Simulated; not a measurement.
```sh
dft run in.yaml --threads 4 --pin off --events-out ev --progress --plain --max-ram 9574MiB
```

```yaml
crystal:
  periodic: [false, false, false]
  atoms:
    - {symbol: K, position_ang: [0.154982, 0.074006, -3.551332]}
    - {symbol: C, position_ang: [-0.076249, -0.032974, 1.669015]}
    - {symbol: C, position_ang: [-0.275950, -0.721113, 0.359741]}
    - {symbol: C, position_ang: [0.245842, 0.703100, 0.411187]}
    - {symbol: H, position_ang: [-0.958267, 0.270415, 2.216710]}
    - {symbol: H, position_ang: [0.750158, -0.358032, 2.286549]}
    - {symbol: H, position_ang: [-1.299243, -0.889989, 0.042363]}
    - {symbol: H, position_ang: [0.414541, -1.519871, 0.111771]}
    - {symbol: H, position_ang: [1.294313, 0.881426, 0.198579]}
    - {symbol: H, position_ang: [-0.419176, 1.512197, 0.129216]}
basis:
  gaussian: {orbitals: "def2-TZVPPD.json"}
total_charge: 1
hamiltonian: {xc: {name: B3LYP}, dispersion: d4}
```

Geometry: a pair of rigid molecules at a changed separation.

Work out the structure from the coordinates.

It has 10 atoms: 3 carbon, 6 hydrogen and 1 potassium (C3H6K(+)). As SMILES it reads `C1CC1.[K+]`. Judged by distances it falls into 2 fragments: K, C3H6.

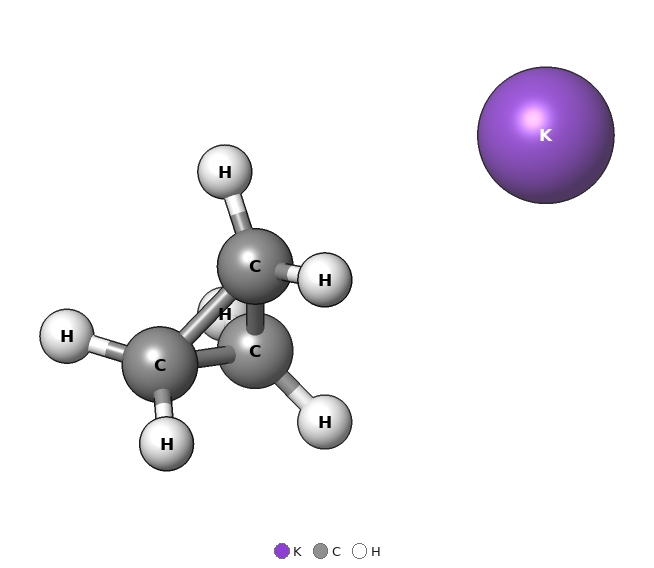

The B3LYP-D4/def2-TZVPPD run behind this (10 atoms in its input) needed 2.1 s on 4 threads of Intel Xeon Platinum 8488C. The host was shared, so the time is rough. The program was a development build.
